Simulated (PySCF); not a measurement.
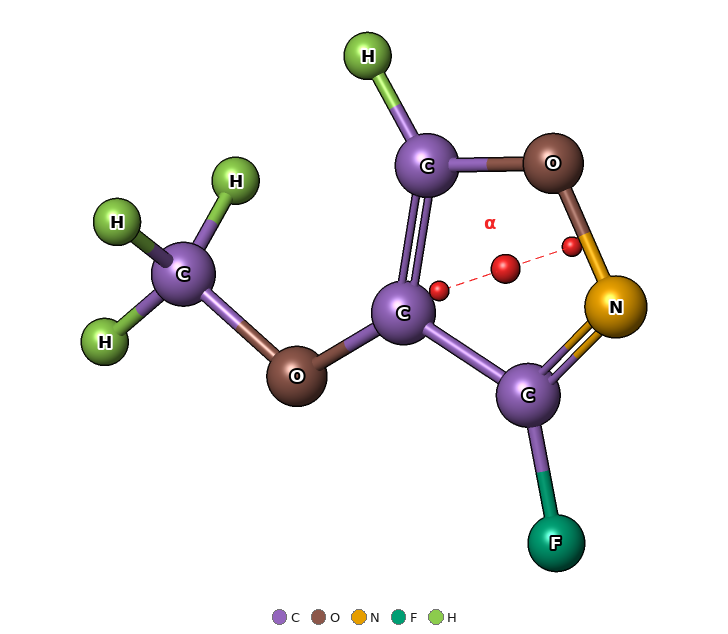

The small points mark where nucleus-independent chemical shifts (NICS) were computed: at the centre of each lettered ring and 1 Å above and below it. Computed geometry: PBE0-D3(BJ)/def2-SVP optimisation. No frequency run is at hand to confirm it as a minimum. Level of theory: GIAO PBE0/pcSseg-1 NMR shielding, non-relativistic, IEF-PCM chloroform (PySCF 2.14.0).

Give NICS(0), NICS(1) and the out-of-plane component NICS(1)zz for each ring (means of the two sides).

```json
{"ring": "α", "members": "C3NO", "NICS(0)": "−13.6", "NICS(1)": "−9.9", "NICS(1)zz": "−22.9"}
```

Values in ppm.

> What do the values say about the ring currents?

Ring α: diatropic, as in an aromatic ring. NICS is one index among several.

Time and hardware: the PBE0/pcSseg-1 NMR shielding run behind this (12 atoms in its input) needed 16 s on one thread of Arm Neoverse V2, with a peak memory of 0.87 GiB. The host was shared with other jobs.
